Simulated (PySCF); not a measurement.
**B2F4 (diboron tetrafluoride): density, localisation and related maps**

The calculation's input:

```
{"job": {"kind": "nmr", "xc": "PBE0", "basis": "pcSseg-1", "pop": false}, "charge": 0, "multiplicity": 1}
F     -1.325200    -0.988900     0.890900
B     -0.860700    -0.115600     0.013200
F     -1.765100     0.422500    -0.837500
B      0.832200     0.230900    -0.002100
F      1.551500     1.088900     0.668800
F      1.559200    -0.588000    -0.747000
```

Run with:

```sh
OMP_NUM_THREADS=1 python probes_run.py task.json out
```

Geometry: GFN2-xTB, MD frame at 250 fs, 200 K.

Theory: PBE0/pcSseg-1, SCF density, gas phase, non-relativistic (PySCF).

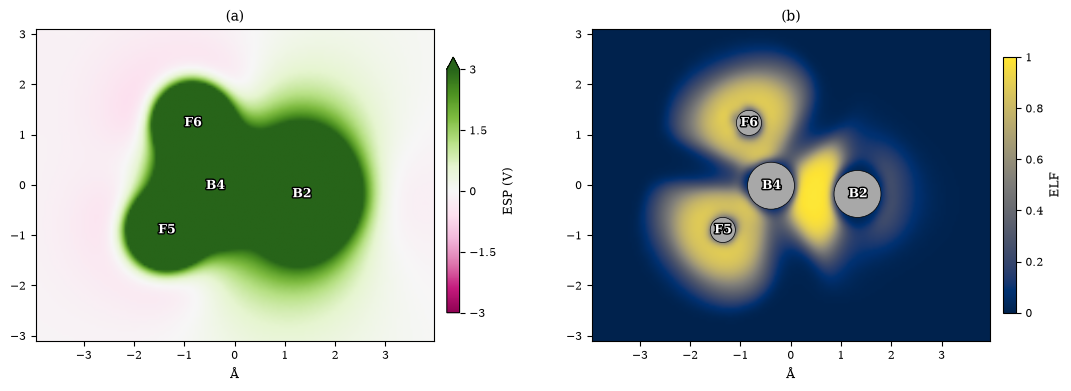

Figure 1. (a) electrostatic potential; (b) ELF on the plane of atoms B2, B4 and F6. Grey discs cover the atomic cores in the ELF map.

**What does the map show?**

- The section cuts through B and F sites.
- B–F (1.31 Å): the ELF peaks at about 0.85 between the atoms (a shared but strongly polarised pair).
- B–B (1.73 Å): the ELF peaks at about 1 between the atoms: a covalent bond.
- B–F (1.32 Å): the ELF peaks at about 0.85 between the atoms (a shared but strongly polarised pair).
- The ELF also peaks beside F5 and F6, away from the bonds: lone-pair regions.
- In this plane, outside the dense part of the molecule, the potential is most negative (−0.6 V) near F6.

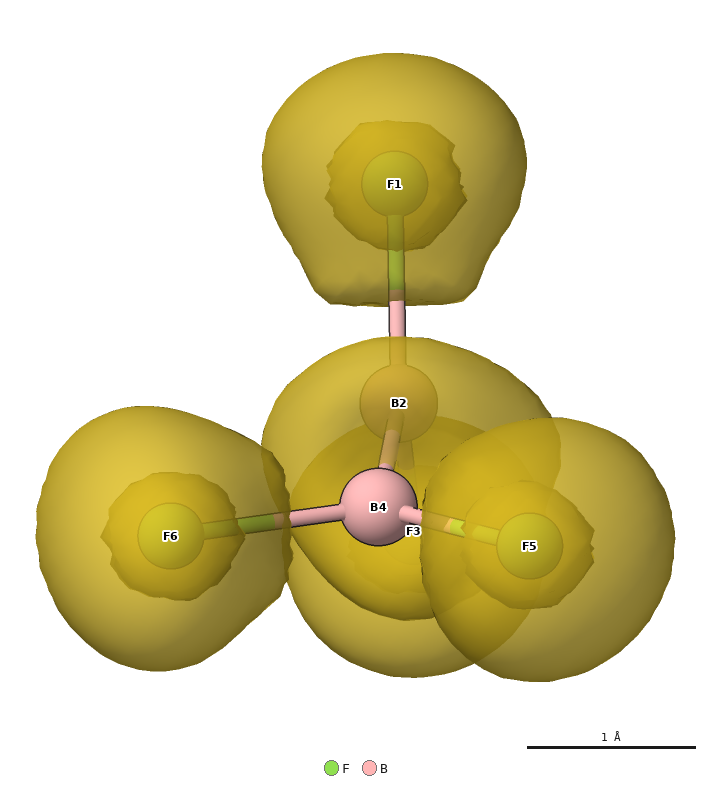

Figure 2. Isosurface of the ELF at 0.75 (yellow), seen at an oblique angle. Core shells and regions of very low density are left out.

**Identify the bonds, lone pairs and shells in this picture.**

The ELF exceeds this value in one region between bonded B–B atoms (shared pairs) and four regions on F in which the atom's valence shell and bonds are merged.

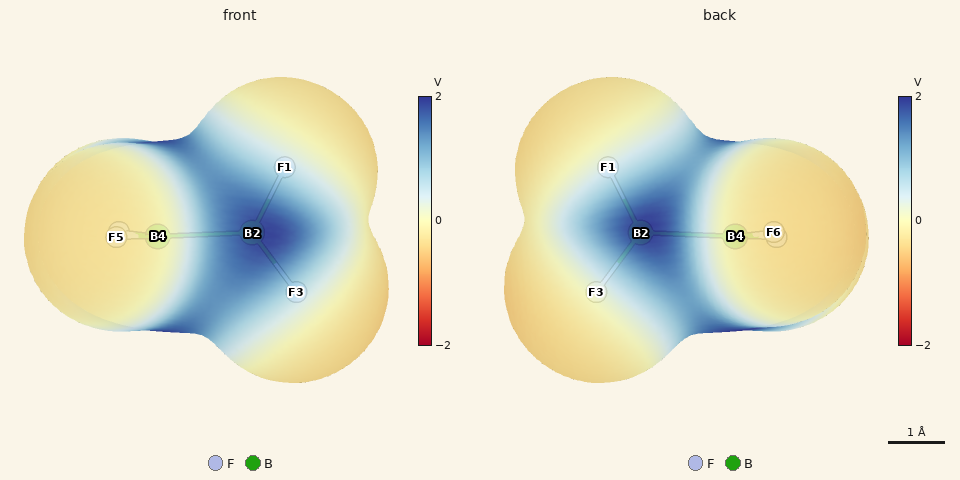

Figure 3. The molecular electrostatic potential painted on the density surface at 0.001 e/bohr³, seen from the front and from behind; the colour scale runs from red (negative) to blue (positive).

**Where is the surface potential most negative and most positive?**

The most negative region (about −0.5 V) lies over F3 and F6, the most positive (about +1.9 V) over B2 and B4.

Cost: the PBE0/pcSseg-1 NMR shielding run behind this (6 atoms in its input) took 19 s on one thread (processor not recorded).
